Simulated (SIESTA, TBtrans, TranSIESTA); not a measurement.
# Green-function transport: two V(110) faces with their outer planes 2.6 Å apart, first of a series

How does the conductance change along a series of junctions, the first being two V(110) faces with their outer planes 2.6 Å apart? The current runs along the third cell vector; the first and last atoms are layers of the leads.

Calculated with SIESTA 5.4.2, TranSIESTA 5.4.2 and TBtrans 5.4.2; PBEsol, numerical atomic orbitals (DZP), PseudoDojo norm-conserving files converted to PSML; Green functions with half-infinite leads, in the first sound run; inputs show where later runs differ.

### 1. Set-up

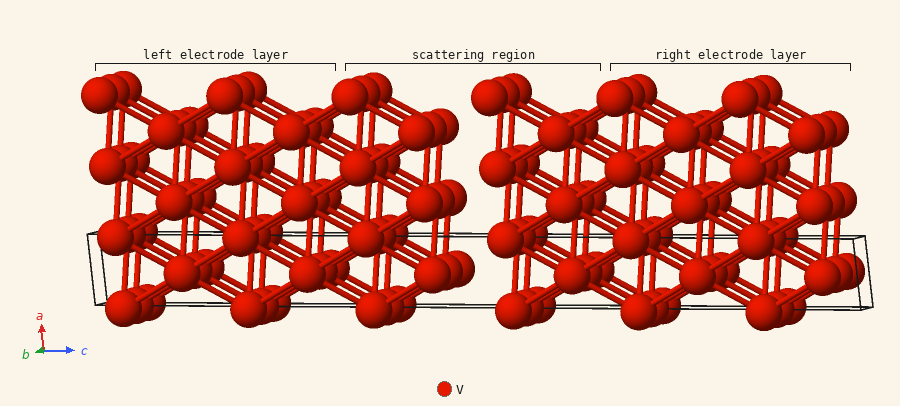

The cell as given, from the side, with the c axis across the page (vanadium red). 3×2×1 cells are drawn. Some periodic images of atoms are drawn too.

The cell holds 12 atoms: 12 V. Cell: a = 2.990 Å, b = 2.589 Å, c = 25.857 Å, α = 90.0°, β = 90.0°, γ = 54.7°. Regions: left electrode layer, 4 atoms (4 V); scattering region, 4 atoms (4 V); right electrode layer, 4 atoms (4 V). The structure's axis is c.

Structure file:

```xyz
12
Lattice="2.9900 0.0000 0.0000 1.4950 2.1142 0.0000 0.0000 0.0000 25.8567" Properties=species:S:1:pos:R:3 pbc="T T T"
V     0.0000    0.0000    1.0571
V     1.4950    0.0000    3.1714
V     0.0000    0.0000    5.2856
V     1.4950    0.0000    7.3999
V     0.0000    0.0000    9.5141
V     1.4950    0.0000   11.6284
V     0.0000    0.0000   14.2284
V     1.4950    0.0000   16.3426
V     0.0000    0.0000   18.4569
V     1.4950    0.0000   20.5711
V     0.0000    0.0000   22.6854
V     1.4950    0.0000   24.7996
```

### 2. Bulk run of the lead

First the electrode alone: a periodic run of one principal layer, saved for the self-energies. Its Fermi level is the reference for all that follows.

File ELEC.fdf:

```
SystemLabel ELEC
NumberOfAtoms 4
NumberOfSpecies 1
%block ChemicalSpeciesLabel
  1 23 V
%endblock ChemicalSpeciesLabel
LatticeConstant 1.0 Ang
%block LatticeVectors
  2.990000 0.000000 0.000000
  1.495000 2.114249 0.000000
  0.000000 0.000000 8.456997
%endblock LatticeVectors
AtomicCoordinatesFormat Ang
%block AtomicCoordinatesAndAtomicSpecies
  0.000000 0.000000 1.057125 1
  1.495000 0.000000 3.171374 1
  0.000000 0.000000 5.285623 1
  1.495000 0.000000 7.399872 1
%endblock AtomicCoordinatesAndAtomicSpecies
XC.Functional GGA
XC.Authors PBEsol
PAO.BasisSize DZP
PAO.EnergyShift 0.01 Ry
PAO.SplitNorm 0.15
Mesh.Cutoff 300 Ry
ElectronicTemperature 300 K
Spin non-polarized
MaxSCFIterations 200
SCF.MustConverge true
SCF.DM.Tolerance 0.0001
SCF.H.Tolerance 0.001 eV
SCF.Mixer.Method Pulay
SCF.Mixer.Weight 0.05
SCF.Mixer.History 10
WriteMullikenPop 1
%block kgrid.MonkhorstPack
  10 0 0 0.0
  0 10 0 0.0
  0 0 12 0.0
%endblock kgrid.MonkhorstPack
Diag.ParallelOverK true
TS.HS.Save true
TS.DE.Save true
```

Run with:

```bash
> OMP_NUM_THREADS=1 mpirun -n 8 siesta ELEC.fdf > s0.lead.out
```

The log of the run:

```text
[set-up: chosen lines alone; mixer, timer, moment and ruler lines and repeats of a warning are left out throughout]
                           *  WELCOME TO SIESTA  *
reinit: Reading from file ELEC.fdf
reinit: System Label: ELEC
Semicore shell(s) with  8 electrons included in the valence for V
%block PAO.Basis                 # Define Basis set
# WARNING: This information might be incomplete!
V                     5                    # Species label, number of l-shells
 n=3   0   1                         # n, l, Nzeta
   2.705
   1.000
 n=4   0   2                         # n, l, Nzeta
   7.312      5.436
   1.000      1.000
 n=3   1   1                         # n, l, Nzeta
   3.021
   1.000
 n=4   1   1                         # n, l, Nzeta
   7.312
   1.000
 n=3   2   2                         # n, l, Nzeta
   4.839      3.157
   1.000      1.000
%endblock PAO.Basis
siesta: System type = bulk
initatomlists: Number of atoms, orbitals, and projectors:      4    76    72
redata: Spin configuration                          = none
redata: Mesh Cutoff                                 =   300.0000 Ry
redata: Max. number of SCF Iter                     =      200
Total number of electrons:    52.000000
siesta: k-grid: Number of k-points = 660
Attempting to read DM from file... Failed...
InitMesh: MESH = 30 x 24 x 90 = 64800
InitMesh: Mesh cutoff (required, used) =   300.000   313.007 Ry
[...]
iscf     Eharris(eV)        E_KS(eV)     FreeEng(eV)     dDmax    Ef(eV) dHmax(eV)
   scf:    1    -7963.248847    -8014.479535    -8014.490789  1.323347 -5.368756  7.740329
   scf:    2    -8017.562724    -8016.050196    -8016.060291  0.026869 -5.513792  6.824687
   scf:    3    -8023.665664    -8021.447179    -8021.462991  0.191541 -6.772581  0.018074
   scf:    4    -8021.447644    -8021.447417    -8021.463174  0.000885 -6.771190  0.022024
   scf:    5    -8021.448988    -8021.448221    -8021.463747  0.008949 -6.777793  0.007191
   scf:    6    -8021.448384    -8021.448304    -8021.463779  0.001688 -6.778673  0.003028
   scf:    7    -8021.448396    -8021.448356    -8021.463781  0.000449 -6.777335  0.010307
   scf:    8    -8021.448368    -8021.448363    -8021.463789  0.000372 -6.778973  0.003892
   scf:    9    -8021.448366    -8021.448364    -8021.463789  0.000120 -6.780221  0.000877
mix: Pulay -- inversion failed, > SVD [rank/size] 5 / 8
   scf:   10    -8021.448364    -8021.448364    -8021.463790  0.000033 -6.780439  0.000059
SCF Convergence by DM+H criterion
max |DM_out - DM_in|         :     0.0000334973
max |H_out - H_in|      (eV) :     0.0000592199
SCF cycle converged after 10 iterations
[...]
siesta: E_KS(eV) =            -8021.4484
[...]
Max    0.006294    constrained
[...]
siesta: Final energy (eV):
siesta:  Band Struct. =   -1785.768898
siesta:       Kinetic =    3315.885723
siesta:       Hartree =    1552.779222
siesta:         Edftu =       0.000000
siesta:       Eso     =       0.000000
siesta:    Ext. field =       0.000000
siesta:         Exch. =   -1149.782813
siesta:         Corr. =     -84.400840
siesta:     Bulk bias =       0.000000
siesta:   Exch.-corr. =   -1234.183653
siesta:  Ion-electron =   -6954.883060
siesta:       Ion-ion =   -4701.046597
siesta:       Ekinion =       0.000000
siesta: D3 dispersion =       0.000000
siesta:         Total =   -8021.448364
siesta:         Fermi =      -6.780439
[...]
WARNING: BASIS_ENTHALPY and BASIS_HARRIS_ENTHALPY files are deprecated. They will be removed in future releases.
[...]
Mulliken Atomic Populations:
Atom #   charge [q] valence [e]  Species
     1     0.000000   13.000000  V
     2    -0.000000   13.000000  V
     3    -0.000000   13.000000  V
     4     0.000000   13.000000  V
--------------------
 Total    -0.000000
[...]
Job completed
Job completed
```

Wall time 21 s (8 MPI ranks of Intel Xeon Platinum 8259CL at 2.50GHz (Skylake/Cascade Lake), shared host); peak memory 1.4 GiB.

This step gave:

* free energy: -8021.4638 eV
* Fermi energy: -6.780 eV
* orbitals: 76
* largest coupling past the next principal layer: 0 eV

SIESTA lists orbital radii in bohr. The longest on the lead's atoms, 7.31 bohr, is 3.87 Å, so two such orbitals overlap up to 7.74 Å; the nearest atoms of layers two apart are 10.68 Å apart. The projectors of the pseudopotentials let the Hamiltonian reach a little farther than the overlap.

A principal layer may touch only the next one. The stored Hamiltonian has no element past the next layer.

[end of part 1 of 5]

[Logs are printed without paths, hosts, clocks, repeated set-up lines and the standing remarks that a program may print on its own settings, such as how far it seeks lower states.]

[Hosts, paths, dates, database ids (printed as entryN), source tags and the programs' standing remarks are cut or masked in the printed files.]

[The hand estimate by Mott's formula is printed only where it lies within 25 % of the full integral.]
